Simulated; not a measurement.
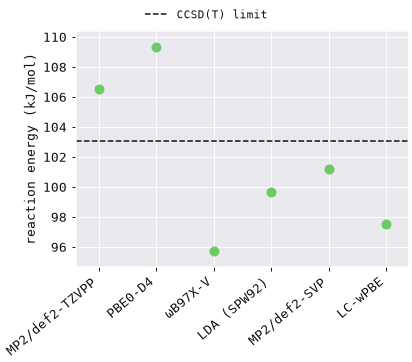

Electronic reaction energy of CH₆InNTe ([CH3][In]([NH2])[TeH]) + CH₄O (CO) → C₂H₈InNO (C[O][In]([CH3])[NH2]) + H₂Te ([TeH2]) (SMILES in brackets) at several levels (functionals in def2-TZVPP unless a basis is named), isolated molecules at PBE0-D4 triple-zeta geometries, minima by their frequencies, no zero-point or thermal terms. The line is frozen-core CCSD(T) at the basis limit (MP2 extrapolated from triple and quadruple zeta, plus CCSD(T) less MP2 in a smaller set). No dispersion term is added to LC-wPBE. The distance of MP2/def2-TZVPP and MP2/def2-SVP to the limit includes basis error. Core potentials past Kr. The limit lies 5.9 kJ/mol from CCSD(T)/def2-TZVPP, so the line itself is uncertain by a part of that.

Question: Which level comes closest to the line (CCSD(T) limit), and which misses most?

Answer: Closest MP2/def2-SVP (101.2 kJ/mol), against 103.1 kJ/mol; farthest ωB97X-V (95.8 kJ/mol).

Question: Give the values.

Answer:
| level | kJ/mol | less CCSD(T) limit |
| --- | --- | --- |
| MP2/def2-TZVPP | 106.5 | 3.4 |
| PBE0-D4 | 109.3 | 6.2 |
| ωB97X-V | 95.8 | −7.3 |
| LDA (SPW92) | 99.7 | −3.4 |
| MP2/def2-SVP | 101.2 | −1.8 |
| LC-wPBE | 97.6 | −5.5 |
| CCSD(T) limit | 103.1 | 0.0 |

Known limits of this run: outer-core shells are correlated without core-valence functions, which makes the correlated values less sure; spin-orbit coupling is left out, and with In and Te it can shift these values; one conformer of each flexible molecule.
